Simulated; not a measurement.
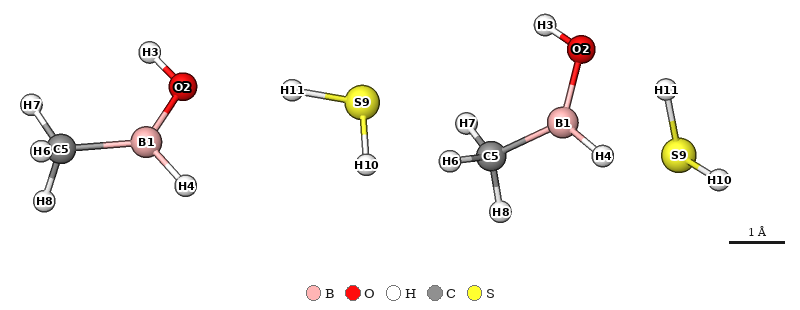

Two geometries of CH7BOS, drawn at one scale. One is the start of a relaxation, the other its converged end. A ball-and-stick model, seen from a free direction.

Theory: RKS PBE-D4/6-31G*. Settings: no spin polarisation; force threshold 0.03 eV/Å; at most 50 steps.

Which geometry has the lower energy?

The left one is the relaxed one. The run was meant to prepare an end point of a later path (reaction) calculation, from a guessed geometry; whether the relaxed structure still is that end point isn't judged here. The energy falls by 2.00 kcal/mol in 26 geometry steps. The largest force component goes from 0.49 to 0.02 eV/Å. The forces were under the threshold at step 9 (counted from 0), but the run went on from there. The largest move after the best rigid fit is that of S9, 1.83 Å. Largest moves by element: S 1.83 Å, H 1.09 Å, O 1.02 Å, C 0.67 Å, B 0.54 Å. Some distances before and after: B1–O2 1.395 → 1.373 Å, S9–H11 1.383 → 1.365 Å. Among the angles between lasting bonds that change: B1–O2–H3 109.5° → 111.9°.

Limits of the set-up: the start holds two separate molecules, 2.2 Å apart at their closest, whose relative position is a soft coordinate.

The PBE-D4/6-31G* relaxation behind this (11 atoms in its input) took 76 s of wall time on one thread of Arm Neoverse V1, with a peak memory of 0.15 GiB. The command was `dft run input.yaml --threads 1 --pin off --max-ram 2048MiB --backend cpu --events-out ev --progress --plain --runs-dir out`. The host was shared, and the program was a development build.
